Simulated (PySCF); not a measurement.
## Electronic structure of C5H8GeO2 in real space

Input

```
{"job": {"kind": "uv", "xc": "PBE0", "basis": "def2-SVPD", "nstates": 8, "ntriplets": 3}, "charge": 0, "multiplicity": 1}
C      2.428608    -0.017269    -0.288285
C      0.933864    -0.073913    -0.123672
C      0.328621    -1.272457     0.035763
O     -0.925032    -1.647716     0.274182
C     -1.919255    -0.706987     0.668393
Ge    -1.744609     1.058483    -0.236989
C      0.256841     1.211106    -0.195675
O      0.838670     2.270930    -0.291860
H      2.679533     0.481427    -1.223030
H      2.860514     0.573512     0.518065
H      2.869117    -1.010342    -0.280087
H      0.946918    -2.165382    -0.025627
H     -1.825955    -0.559394     1.754260
H     -2.870656    -1.210636     0.494254
H     -2.330750     0.999882    -1.623909
H     -2.534026     2.077700     0.532807
```

Command:

```sh
OMP_NUM_THREADS=1 python probes_run.py task.json out
```

Geometry: GFN2-xTB.

Method: PBE0/def2-SVPD, SCF density, gas phase (PySCF 2.14.0).

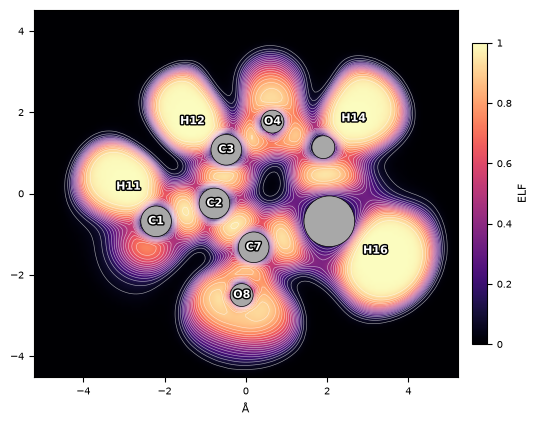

Figure 1. ELF on the plane of atoms C2, C3 and O4. Grey discs cover the atomic cores.

> Interpret the plot.

- The plane passes through C, O and H nuclei.
- C–O (1.21 Å): the ELF peaks at about 0.85 between the atoms: a short, multiple covalent bond.
- C–C (1.35 Å): the ELF peaks at about 0.95 between the atoms (a covalent bond).
- C–H (1.09 Å): the ELF climbs to about 1 towards the hydrogen, as it does in any bond to H (a covalent bond by its length).
- C–O (1.33 Å): the ELF peaks at about 0.90 between the atoms: a shared but strongly polarised pair.
- C–C (1.45 Å): the ELF peaks at about 0.95 between the atoms, as expected for localised, covalent bonding.
- The ELF also peaks beside O8 and O4, away from the bonds: lone-pair regions.

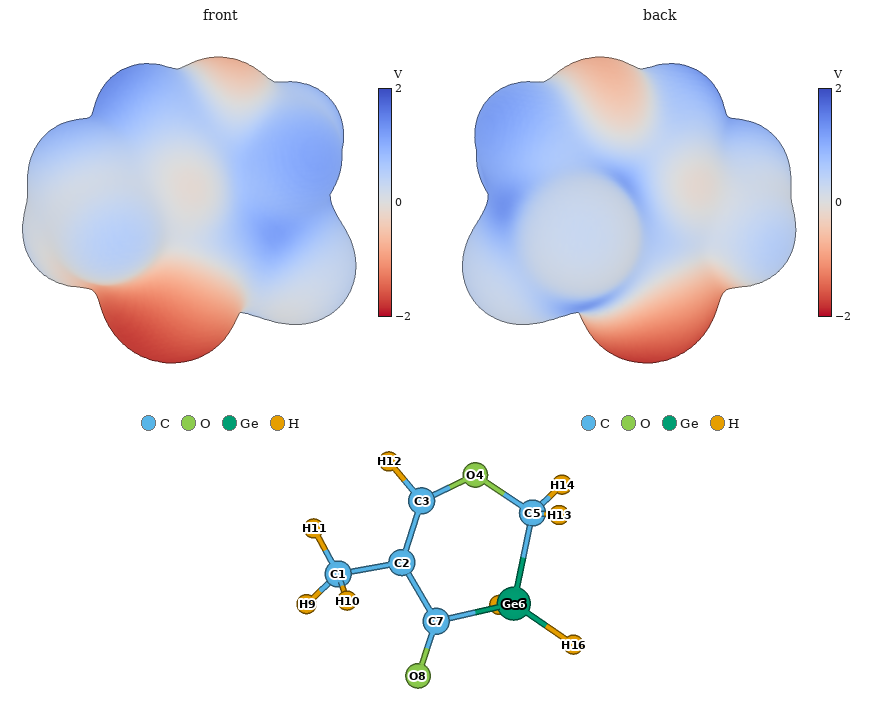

Figure 2. The molecular electrostatic potential painted on the density surface at 0.002 e/bohr³, seen from the front and from behind; the colour scale runs from red (negative) to blue (positive). The bare structure is drawn below in the same view.

> Where is the surface potential most negative and most positive?

The most negative region (about −1.7 V) lies over O8, the most positive (about +1.3 V) over Ge6 and H12. O8 is a likely acceptor of a hydrogen bond.

Timing: the TDDFT PBE0/def2-SVPD run behind this (16 atoms in its input) took 2.1 min of wall time on one thread of Arm Neoverse N1, with a peak memory of 0.98 GiB. The host was shared, so the time is rough.
